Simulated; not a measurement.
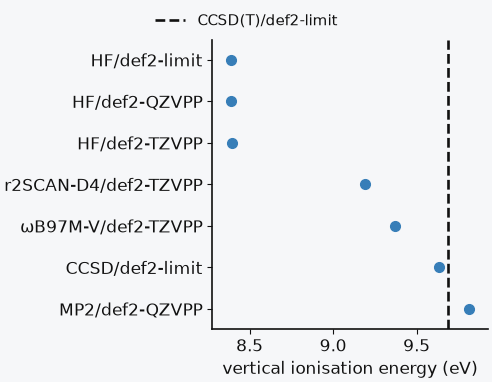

Vertical ionisation energy of C₃H₅Cl, SMILES C/C=C/Cl, taken as the energy of the cation less that of the neutral at fixed geometry (unrestricted doublet cation, cores frozen in correlated methods, no spin-orbit coupling), the program, at a PBE0-D4/def2-TZVP geometry (a minimum by its frequencies). Limit means an estimate of the basis limit from triple and quadruple zeta; for coupled cluster it is either extrapolated directly or built as the MP2 limit plus the step from MP2 in triple zeta. The distance of MP2/def2-QZVPP to the limit includes basis error.

Q: What range do the values span, the line included?

A: From 8.39 eV (HF/def2-limit) to 9.81 eV (MP2/def2-QZVPP).

Q: Which level comes closest to the line (CCSD(T)/def2-limit), and which misses most?

A: Closest CCSD/def2-limit (9.63 eV), against 9.69 eV; farthest HF/def2-limit (8.39 eV).

Cost: 19 of the runs behind this (inputs of 9 atoms) took 1.6 s to 3 min of wall time each (median 4.8 s), on 4 threads of Arm Neoverse V1. The hosts were shared with other jobs. The program was a development build.
